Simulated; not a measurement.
# Ru: which structure is lowest, part 2 of 3

2 trial structures of Ru are relaxed, then compared.

DFT PBEsol, scalar-relativistic, plane waves, PAW. Earlier steps stand in the parts before.

## (5) Candidate B: trigonal selenium type (P3_121, No. 152)

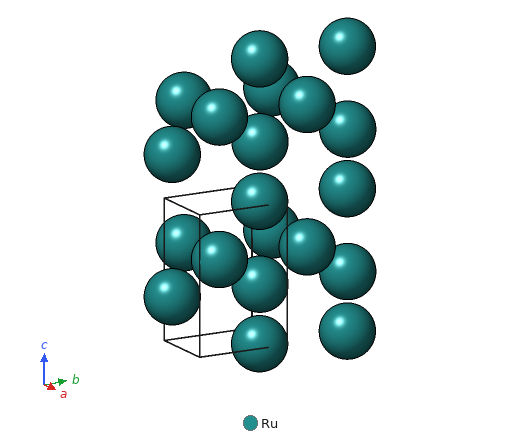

The start of candidate B, seen slightly off an axis (ruthenium teal); 1×2×2 cells, with atoms on the faces drawn twice.

```xyz
3
Lattice="3.4817 0.0000 0.0000 -1.7408 3.0152 0.0000 0.0000 0.0000 3.9501" Properties=species:S:1:pos:R:3 pbc="T T T"
Ru    0.7848    0.0000    1.3167
Ru   -0.3924    0.6796    2.6334
Ru    1.3485    2.3356    0.0000
```

## (6) A first look at the start (candidate B)

input.yaml

```yaml
crystal:
  lattice:
    - [3.4816952868, 0.0, 0.0]
    - [-1.7408476434, 3.0152365666, 0.0]
    - [0.0, 0.0, 3.9500998522]
  atoms:
    - { symbol: Ru, position: [0.2254, 0.0, 0.3333333333] }
    - { symbol: Ru, position: [0.0, 0.2254, 0.6666666667] }
    - { symbol: Ru, position: [0.7746, 0.7746, 0.0] }
basis:
  ecutwfc: 420
kpoints:
  mp_grid: { grid: [6, 6, 4] }
hamiltonian:
  xc: pbesol
scf:
  occupations: { method: gaussian, width: 0.1 }
  lower_state_search: "off"
output:
  forces: true
  stress: true
  eigenvalues: true
```

Output (excerpt; [...] marks lines left out):

```text
Warning: RAYON_NUM_THREADS=1 ignored (pool sized by the plan → 1); use --threads N
[...]
Pseudopotentials: kind: paw
Pseudopotential: Ru, paw, valence charge 16, recommended cutoff 420 eV (normal), Ru.paw
Functional definition: PBEsol
[...]
Crystal: 3 atoms, lattice volume = 41.469 Å³
Basis set: ecut = 420 eV, 811 PW (Γ), exchange–correlation on 48×48×54 points (8 copies of the dense FFT grid, shifted against one another)
[...]
Fermi energy:    23.450069 eV
[...]
--- Forces (eV/Å), atoms counted from 1 ---
  atom   1  Ru    20.42727889    -0.00000000     0.00000000
  atom   2  Ru   -10.21363944    17.69054244    -0.00000000
  atom   3  Ru   -10.21363944   -17.69054244    -0.00000000
[...]
--- Stress (GPa, compression-positive) ---
      103.044925      -0.000000       0.000000
       -0.000000     103.044925       0.000000
        0.000000       0.000000     189.967031
  P = ⅓ Tr σ = 132.0190 GPa (1320.190 kbar)
--- Band table (eV; the first three rows and the last of 24) ---
[...]
```

It took 3 s on 1 thread of an Arm CPU, shared host; peak memory 0.29 GiB.

Read-out: pressure 132.0 GPa, largest force 20.43 eV/Å, gap on this mesh none (metal). Stress or forces are large, so a loose relaxation on a coarse mesh comes first.

## (7) A loose first relaxation (candidate B)

Edit input.yaml of step 6 so:

```diff
@@ -22 +22,6 @@
   eigenvalues: true
+relax:
+  adjacent_minimum: "off"
+  f_tol: 0.04
+  max_steps: 70
+  cell: { stress_tol: 0.4 }
```

Output:

```text
Warning: RAYON_NUM_THREADS=1 ignored (pool sized by the plan → 1); use --threads N
[... 6 set-up lines as earlier in the session ...]
Crystal: 3 atoms, lattice volume = 41.469 Å³
Basis set: ecut = 420 eV, 811 PW (Γ), exchange–correlation on 48×48×54 points (8 copies of the dense FFT grid, shifted against one another)
Bands: 29, of which v1, the nominal top of the filled ones, is band 24 counted from 1 (23 counted from 0)
Symmetry: 6 space group operations
Space group: P3121 (ITA 152), of the structure as read, at distance tolerance 3.5e-5 Å
k-points: 24 of 144 (time reversal used)
[... 7 set-up lines as earlier in the session ...]
SCF iter   1: F=—  HF=-17438.040932 eV  |F-HF|=—  |Δ(HF+E_count)|=         —  Δρ=2.36e-2  dr2=1.02e-1  ethr=1.77e-3  ⟨swp⟩=5.1  Hψ=2747  notcnv=0
preconditioner: auto → Kerker (q_TF=auto, 2.796 Å⁻¹)  [metal: Δε(μ)=0.025 eV  Ē_g=6.759 eV  σ=0.100 eV  W_gap=0.14  n_scr=20 (ndim 8)  ℏωp=28.2 eV  f_vac=0.000  D(μ)=3.04/eV (n_scr^D=28)]
SCF iter   2: F=—  HF=-17438.024233 eV  |F-HF|=—  |Δ(HF+E_count)|=   1.67e-2  Δρ=1.18e-2  dr2=2.53e-2  ethr=2.12e-4  ⟨swp⟩=1.0  Hψ=888  notcnv=0
SCF iter   3: F=—  HF=-17438.017986 eV  |F-HF|=—  |Δ(HF+E_count)|=   6.25e-3  Δρ=1.60e-3  dr2=3.58e-4  ethr=5.28e-5  ⟨swp⟩=2.0  Hψ=1232  notcnv=0
SCF iter   4: F=—  HF=-17438.018075 eV  |F-HF|=—  |Δ(HF+E_count)|=   8.90e-5  Δρ=2.25e-4  dr2=1.18e-5  ethr=7.45e-7  ⟨swp⟩=2.8  Hψ=1225  notcnv=0
SCF iter   5: F=—  HF=-17438.018102 eV  |F-HF|=—  |Δ(HF+E_count)|=   2.66e-5  Δρ=4.63e-5  dr2=3.77e-7  ethr=2.46e-8  ⟨swp⟩=2.5  Hψ=1148  notcnv=0
SCF iter   6: F=-17438.018102 eV  HF=-17438.018102 eV  |F-HF|=1.63e-9  |Δ(HF+E_count)|=   7.66e-8  Δρ=9.92e-6  dr2=1.46e-8  ethr=2.08e-10  ⟨swp⟩=6.9  Hψ=3051  notcnv=0
SCF 1 converged in 6 iterations: F = -17438.018102 eV  dr2 = 1.46e-8
relax step   1: F+E_penalty+E_count = -17438.01810159 eV  Δ(F+E_penalty+E_count) = +0.000e0 eV  max|allowed force component| = 2.043e1 eV/Å  Δτ_max = 0.0000 Å  P = +132.019 GPa  Ω = 41.469 Å³  (6 SCF iters, dr2 threshold 1.00e-7 eV, accepted)
Crystal: 3 atoms, lattice volume = 45.834 Å³
Basis set: ecut = 420 eV, 859 PW (Γ), exchange–correlation on 48×48×54 points (8 copies of the dense FFT grid, shifted against one another)
[... 2 set-up lines as earlier in the session ...]
iter 1 solved again at ethr=7.74e-4 eV; its pass at ethr=3.10e-3 eV (dr2=3.71e-1 eV) is discarded
SCF iter   1: F=—  HF=-17445.278126 eV  |F-HF|=—  |Δ(HF+E_count)|=         —  Δρ=4.08e-2  dr2=3.70e-1  ethr=7.74e-4  ⟨swp⟩=1.0  Hψ=3737  notcnv=0
preconditioner: auto → Kerker (q_TF=auto, 2.749 Å⁻¹)  [metal: Δε(μ)=0.076 eV  Ē_g=4.891 eV  σ=0.100 eV  W_gap=0.41  n_scr=20 (ndim 8)  ℏωp=26.9 eV  f_vac=0.000  D(μ)=3.18/eV (n_scr^D=28)]
SCF iter   2: F=—  HF=-17445.245154 eV  |F-HF|=—  |Δ(HF+E_count)|=   3.30e-2  Δρ=2.02e-2  dr2=9.27e-2  ethr=7.72e-4  ⟨swp⟩=2.7  Hψ=993  notcnv=0
SCF iter   3: F=—  HF=-17445.233253 eV  |F-HF|=—  |Δ(HF+E_count)|=   1.19e-2  Δρ=2.70e-3  dr2=2.30e-3  ethr=1.93e-4  ⟨swp⟩=2.0  Hψ=1094  notcnv=0
SCF iter   4: F=—  HF=-17445.232993 eV  |F-HF|=—  |Δ(HF+E_count)|=   2.60e-4  Δρ=4.67e-4  dr2=8.35e-5  ethr=4.80e-6  ⟨swp⟩=2.2  Hψ=1090  notcnv=0
SCF iter   5: F=—  HF=-17445.232904 eV  |F-HF|=—  |Δ(HF+E_count)|=   8.96e-5  Δρ=1.53e-4  dr2=8.50e-6  ethr=1.74e-7  ⟨swp⟩=2.4  Hψ=1273  notcnv=0
SCF iter   6: F=—  HF=-17445.232903 eV  |F-HF|=—  |Δ(HF+E_count)|=   9.38e-7  Δρ=3.94e-5  dr2=3.16e-7  ethr=1.77e-8  ⟨swp⟩=2.0  Hψ=980  notcnv=0
SCF iter   7: F=-17445.232903 eV  HF=-17445.232903 eV  |F-HF|=2.91e-10  |Δ(HF+E_count)|=   4.58e-8  Δρ=7.76e-6  dr2=1.19e-8  ethr=6.25e-10  ⟨swp⟩=4.7  Hψ=2232  notcnv=0
SCF 2 converged in 7 iterations: F = -17445.232903 eV  dr2 = 1.19e-8
relax step   2: F+E_penalty+E_count = -17445.23290296 eV  Δ(F+E_penalty+E_count) = -7.215e0 eV  max|allowed force component| = 2.501e0 eV/Å  Δτ_max = 0.1846 Å  P = +15.017 GPa  Ω = 45.834 Å³  energy of the carried Pulay correction = -3.291e-3 eV  (7 SCF iters, dr2 threshold 3.00e-7 eV, accepted)
Crystal: 3 atoms, lattice volume = 47.208 Å³
Basis set: ecut = 420 eV, 909 PW (Γ), exchange–correlation on 48×48×54 points (8 copies of the dense FFT grid, shifted against one another)
iter 1 solved again at ethr=2.68e-5 eV; its pass at ethr=3.10e-3 eV (dr2=1.28e-2 eV) is discarded
SCF iter   1: F=—  HF=-17445.571706 eV  |F-HF|=—  |Δ(HF+E_count)|=         —  Δρ=1.03e-2  dr2=1.29e-2  ethr=2.68e-5  ⟨swp⟩=2.1  Hψ=3382  notcnv=0
preconditioner: auto → Kerker (q_TF=auto, 2.736 Å⁻¹)  [metal: Δε(μ)=0.043 eV  Ē_g=4.500 eV  σ=0.100 eV  W_gap=0.23  n_scr=20 (ndim 8)  ℏωp=26.5 eV  f_vac=0.000  D(μ)=4.01/eV (n_scr^D=52)]
SCF iter   2: F=—  HF=-17445.571000 eV  |F-HF|=—  |Δ(HF+E_count)|=   7.06e-4  Δρ=5.28e-3  dr2=3.72e-3  ethr=2.68e-5  ⟨swp⟩=1.0  Hψ=696  notcnv=0
SCF iter   3: F=—  HF=-17445.570810 eV  |F-HF|=—  |Δ(HF+E_count)|=   1.90e-4  Δρ=5.87e-4  dr2=1.15e-4  ethr=7.75e-6  ⟨swp⟩=2.0  Hψ=1061  notcnv=0
SCF iter   4: F=—  HF=-17445.570564 eV  |F-HF|=—  |Δ(HF+E_count)|=   2.46e-4  Δρ=1.04e-4  dr2=4.49e-6  ethr=2.40e-7  ⟨swp⟩=2.5  Hψ=1156  notcnv=0
SCF iter   5: F=—  HF=-17445.570564 eV  |F-HF|=—  |Δ(HF+E_count)|=   7.33e-7  Δρ=3.13e-5  dr2=3.19e-7  ethr=9.35e-9  ⟨swp⟩=2.7  Hψ=1042  notcnv=0
SCF iter   6: F=-17445.570564 eV  HF=-17445.570564 eV  |F-HF|=2.06e-9  |Δ(HF+E_count)|=   4.01e-8  Δρ=7.29e-6  dr2=1.44e-8  ethr=6.25e-10  ⟨swp⟩=4.2  Hψ=2278  notcnv=0
SCF 3 converged in 6 iterations: F = -17445.570564 eV  dr2 = 1.44e-8
relax step   3: F+E_penalty+E_count = -17445.57056366 eV  Δ(F+E_penalty+E_count) = -3.377e-1 eV  max|allowed force component| = 8.636e-1 eV/Å  Δτ_max = 0.0482 Å  P = +0.093 GPa  Ω = 47.208 Å³  energy of the carried Pulay correction = -4.260e-3 eV  (6 SCF iters, dr2 threshold 3.00e-7 eV, accepted)
[... 11 lines left out ...]
relax step   4: F+E_penalty+E_count = -17445.76247634 eV  Δ(F+E_penalty+E_count) = -1.919e-1 eV  max|allowed force component| = 1.603e-2 eV/Å  Δτ_max = 0.1376 Å  P = +2.847 GPa  Ω = 45.267 Å³  energy of the carried Pulay correction = -2.882e-3 eV  (6 SCF iters, dr2 threshold 3.00e-7 eV, accepted)
[... 12 lines left out ...]
relax step   5: F+E_penalty+E_count = -17445.77351941 eV  Δ(F+E_penalty+E_count) = -1.104e-2 eV  max|allowed force component| = 8.063e-4 eV/Å  Δτ_max = 0.0044 Å  P = -1.704 GPa  Ω = 45.948 Å³  energy of the carried Pulay correction = -3.373e-3 eV  (6 SCF iters, dr2 threshold 3.00e-7 eV, accepted)
[... 13 lines left out ...]
relax step   6: F+E_penalty+E_count = -17445.77533710 eV  Δ(F+E_penalty+E_count) = -1.818e-3 eV  max|allowed force component| = 1.676e-4 eV/Å  Δτ_max = 0.0009 Å  P = -0.217 GPa  Ω = 45.679 Å³  energy of the carried Pulay correction = -3.180e-3 eV  (6 SCF iters, dr2 threshold 3.00e-7 eV, accepted)
[... 12 lines left out ...]
relax step   7: F+E_penalty+E_count = -17445.78975336 eV  Δ(F+E_penalty+E_count) = -1.442e-2 eV  max|allowed force component| = 1.663e-4 eV/Å  Δτ_max = 0.0000 Å  P = +0.384 GPa  Ω = 45.679 Å³  stress off target by 1.55e0 GPa  SCF on the basis re-selected at this cell (its energy is not comparable with the rows above)  (6 SCF iters)
[... 14 lines left out ...]
relax step   8: F+E_penalty+E_count = -17445.79479582 eV  Δ(F+E_penalty+E_count) = -5.042e-3 eV  max|allowed force component| = 2.568e-3 eV/Å  Δτ_max = 0.0037 Å  P = +0.304 GPa  Ω = 45.627 Å³  energy of the carried Pulay correction = +1.945e-6 eV  (6 SCF iters, dr2 threshold 3.00e-7 eV, accepted)
[... 12 lines left out ...]
relax step   9: F+E_penalty+E_count = -17445.79509049 eV  Δ(F+E_penalty+E_count) = -2.947e-4 eV  max|allowed force component| = 1.340e-3 eV/Å  Δτ_max = 0.0015 Å  P = -0.076 GPa  Ω = 45.674 Å³  energy of the carried Pulay correction = -1.469e-5 eV  (6 SCF iters, dr2 threshold 3.00e-7 eV, accepted)
iter 1 solved again at ethr=2.35e-8 eV; its pass at ethr=3.10e-3 eV (dr2=1.13e-5 eV) is discarded
SCF iter   1: F=—  HF=-17445.795053 eV  |F-HF|=—  |Δ(HF+E_count)|=         —  Δρ=9.66e-5  dr2=2.19e-7  ethr=2.35e-8  ⟨swp⟩=3.1  Hψ=4521  notcnv=0
SCF iter   2: F=—  HF=-17445.795057 eV  |F-HF|=—  |Δ(HF+E_count)|=   3.29e-6  Δρ=4.82e-5  dr2=4.56e-8  ethr=4.56e-10  ⟨swp⟩=1.8  Hψ=921  notcnv=0
iter 3 did not close the SCF: its close was put off for the readings that it lacked (scf_convergence_deferred on its scf_iter line)
SCF iter   3: F=-17445.795057 eV  HF=-17445.795057 eV  |F-HF|=2.83e-9  |Δ(HF+E_count)|=   4.28e-7  Δρ=4.27e-6  dr2=9.37e-10  ethr=9.50e-11  ⟨swp⟩=2.2  Hψ=1225  notcnv=0
iter 4 did not close the SCF: its close was put off for the readings that it lacked (scf_convergence_deferred on its scf_iter line)
SCF iter   4: F=-17445.795057 eV  HF=-17445.795057 eV  |F-HF|=1.09e-11  |Δ(HF+E_count)|=   2.96e-9  Δρ=4.18e-7  dr2=1.81e-11  ethr=1.95e-12  ⟨swp⟩=2.8  Hψ=1235  notcnv=0
iter 5 did not close the SCF: its close was put off for the readings that it lacked (scf_convergence_deferred on its scf_iter line)
SCF iter   5: F=-17445.795057 eV  HF=-17445.795057 eV  |F-HF|=0.00e0  |Δ(HF+E_count)|=  3.64e-12  Δρ=5.18e-8  dr2=5.15e-13  ethr=1.00e-12  ⟨swp⟩=1.0  Hψ=696  notcnv=0
iter 6 did not close the SCF: its close was put off for the readings that it lacked (scf_convergence_deferred on its scf_iter line)
SCF iter   6: F=-17445.795057 eV  HF=-17445.795057 eV  |F-HF|=0.00e0  |Δ(HF+E_count)|=  7.28e-12  Δρ=1.25e-8  dr2=4.97e-14  ethr=1.00e-12  ⟨swp⟩=1.0  Hψ=696  notcnv=0
SCF iter   7: F=-17445.795057 eV  HF=-17445.795057 eV  |F-HF|=0.00e0  |Δ(HF+E_count)|=  3.64e-12  Δρ=2.42e-9  dr2=2.69e-15  ethr=1.00e-12  ⟨swp⟩=1.4  Hψ=1505  notcnv=0
SCF 10 converged in 7 iterations: F = -17445.795057 eV  dr2 = 2.69e-15
relax step  10: F+E_penalty+E_count = -17445.79505695 eV  Δ(F+E_penalty+E_count) = +3.354e-5 eV  max|allowed force component| = 1.338e-3 eV/Å  Δτ_max = 0.0000 Å  P = -0.073 GPa  Ω = 45.674 Å³  stress off target by 1.18e-1 GPa  SCF on the basis re-selected at this cell (its energy is not comparable with the rows above)  (7 SCF iters)
basis re-selected at this cell: Δ(F+E_penalty+E_count) = +3.354e-5 eV, ΔP = +0.003 GPa vs the last step (what re-selecting the basis moved, of the pressure what is left beyond the Pulay correction that the steps carried, after the strain that the cell walked since its last selection, with what the two solves' SCF thresholds leave and, on support functions, any second-order correction that the steps lacked; it is no measure of the basis error at this ecutwfc). This SCF's stress stands 1.18e-1 GPa from its target on what of the cell is left free (relax.cell.stress_tol is 4.00e-1 GPa) and its largest allowed force component is 1.34e-3 eV/Å (relax.f_tol is 4.00e-2 eV/Å): within both
SCF converged after 7 iterations
Free energy (F): -17445.795057 eV
Harris-Foulkes:  -17445.795057 eV  (|F-HF|=0.00e0)
Internal energy: -17445.780421 eV  (E = F + TS)
E sigma→0 (E₀):  -17445.787739 eV
Entropy (-TS):   -0.014636 eV (-4.879 meV/atom)
Fermi energy:    20.496614 eV
--- Per-component energies (eV) ---
  E_band       = -296.993678
  E_kinetic    = 1547.540436
  E_local      = -4365.725861  (includes V_loc(G=0)·N_el)
  E_nonlocal   = 1041.988156
  E_hartree    = 1432.494573
  E_xc         = -566.378067
  E_vxc        = -713.350977  (∫ρ·V_xc dr)
  E_paw        = -10201.653405  (= ΣΔE_a)
  E_vpaw       = -672.434084  (= ΣTr[D̂ρ^β])
  E_aug_tail   = -0.000497  (compensation charges beyond the density's cutoff)
  E_ewald      = -6334.805645
  E_core_change = 0.759888  (= ΣΔE_core)
  E_smearing   = -0.014636  (= −TS)
  E_closure    = 0.000000  (closes the sum)
  Σ components = -17445.795057   (vs F -17445.795057, Δ=0.00e0)
--- Forces (eV/Å), atoms counted from 1 ---
  atom   1  Ru    -0.00133818     0.00000000    -0.00000000
  atom   2  Ru     0.00066909    -0.00115889    -0.00000000
  atom   3  Ru     0.00066909     0.00115889     0.00000000
  max |Σ_I F_I| component: 6.51e-19 eV/Å
--- Stress (GPa, compression-positive) ---
       -0.049797      -0.000000       0.000000
       -0.000000      -0.049797       0.000000
        0.000000       0.000000      -0.118137
  P = ⅓ Tr σ = -0.0726 GPa (-0.726 kbar)
--- Band table (eV; the first three rows and the last of 24) ---
  k-point 0: bands = ["-52.4757", "-52.1482", "-52.1482", "-22.6056", "-22.6056", "-22.4844", "-22.4796", "-22.4796", "-22.4752", "-21.8807", "-21.8807", "-21.7977", "13.0830", "14.9706", "14.9706", "15.6666", "15.6666", "17.1203", "17.1217", "17.1217", "17.1230", "20.9653", "20.9765", "20.9765", "20.9878", "22.0934", "22.0934", "22.2239", "24.3657"]
  k-point 1: bands = ["-52.4465", "-52.2575", "-52.0681", "-22.7725", "-22.6142", "-22.6142", "-22.3598", "-22.2891", "-22.2890", "-21.9376", "-21.9376", "-21.8791", "13.6644", "15.2151", "15.3843", "15.3844", "16.0629", "16.1575", "16.1578", "18.0357", "18.0358", "19.2036", "19.2036", "21.1712", "21.6204", "21.6204", "21.6303", "23.2362", "23.2362"]
  k-point 2: bands = ["-52.3666", "-52.3666", "-52.0388", "-22.8311", "-22.6623", "-22.6623", "-22.0923", "-22.0923", "-22.0921", "-22.0888", "-22.0888", "-22.0871", "15.0642", "15.1270", "15.1270", "15.8119", "15.8119", "16.5636", "16.5683", "16.5683", "16.5729", "20.3824", "20.3891", "20.3891", "20.3962", "20.5887", "20.5887", "24.3512", "24.3512"]
  k-point 23: bands = ["-52.2538", "-52.2517", "-52.2517", "-22.9438", "-22.9438", "-22.9437", "-22.0387", "-22.0381", "-22.0381", "-22.0004", "-22.0004", "-21.9972", "16.5234", "16.5234", "16.5268", "17.1732", "17.1732", "17.1829", "17.3921", "17.3921", "17.3965", "18.5982", "18.5982", "18.6040", "21.2099", "21.2108", "21.2108", "24.7575", "24.7619"]
--- Relaxed structure (8 steps of the walk, 8 accepted, 2 SCFs on fresh bases) ---
  F+E_penalty+E_count = -17445.79505695 eV   max|allowed force component| = 1.338e-3 eV/Å   (the final SCF, on the basis selected at the relaxed cell)
  cell:  # Å, volume = 45.6739 Å³
    - [3.390872760758906, 6.7222173041342245e-18, 3.481818625985006e-17]
    - [-1.695436380379453, 2.9365819518178857, -1.740909312992502e-17]
    - [3.9502397846376566e-17, 2.333516599129959e-32, 4.586850000926749]
  atoms:
    - { symbol: Ru, position: [0.3339355497463864, -6.891329345092073e-18, 0.3333333333333333] }
    - { symbol: Ru, position: [7.550030983403179e-17, 0.33393554974638656, 0.6666666666666666] }
    - { symbol: Ru, position: [0.6660644502536139, 0.6660644502536139, -3.540329394911991e-18] }
```

It took 35 s on 1 thread of an Arm CPU, shared host; peak memory 0.32 GiB.

Relaxation path:

| step | energy from step 1 (eV/cell) | largest force component (eV/Å) | pressure (GPa) | volume (Å³) |
| --- | --- | --- | --- | --- |
| 1 | 0.0000 | 20.4273 | 132.02 | 41.47 |
| 2 | -7.2148 | 2.5013 | 15.02 | 45.83 |
| 3 | -7.5525 | 0.8636 | 0.09 | 47.21 |
| 4 | -7.7444 | 0.0160 | 2.85 | 45.27 |
| 5 | -7.7554 | 0.0008 | -1.70 | 45.95 |
| 6 | -7.7572 | 0.0002 | -0.22 | 45.68 |
| 7 | -7.7717 | 0.0002 | 0.38 | 45.68 |
| 8 | -7.7767 | 0.0026 | 0.30 | 45.63 |
| 9 | -7.7770 | 0.0013 | -0.08 | 45.67 |
| 10 | -7.7770 | 0.0013 | -0.07 | 45.67 |

Step 1 is the start. Steps 7, 10 each repeat the geometry before them on a plane-wave basis chosen anew, so the energy can jump there without any move.

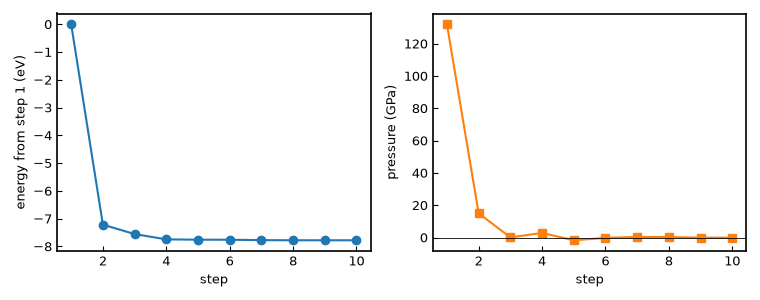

Energy and pressure along the relaxation.

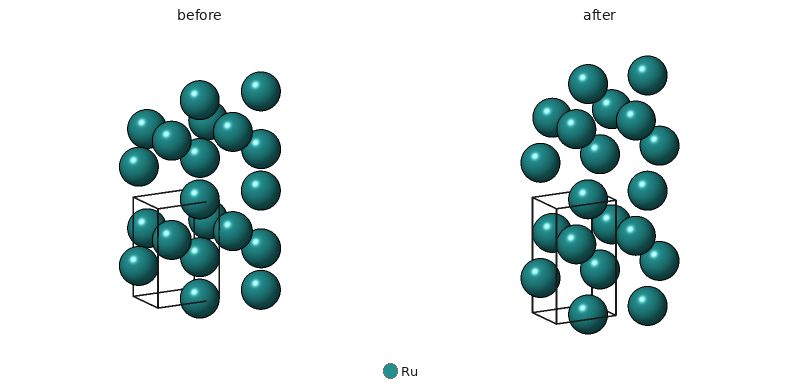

Before and after, at one scale.

|  | before | after | change |
| --- | --- | --- | --- |
| a (Å) | 3.482 | 3.391 | -2.6 % |
| b (Å) | 3.482 | 3.391 | -2.6 % |
| c (Å) | 3.950 | 4.587 | +16.1 % |
| volume (Å³/atom) | 13.82 | 15.22 | +10.1 % |
| shortest distance (Å) | 1.892 | 2.483 | +31.2 % |
| space group (0.01 Å) | P3_121 | R-3m | changed |

Forces and stress were held to the start's 6 operations: a distortion of lower symmetry was not tested.

(Part 2 of 3 ends here.)
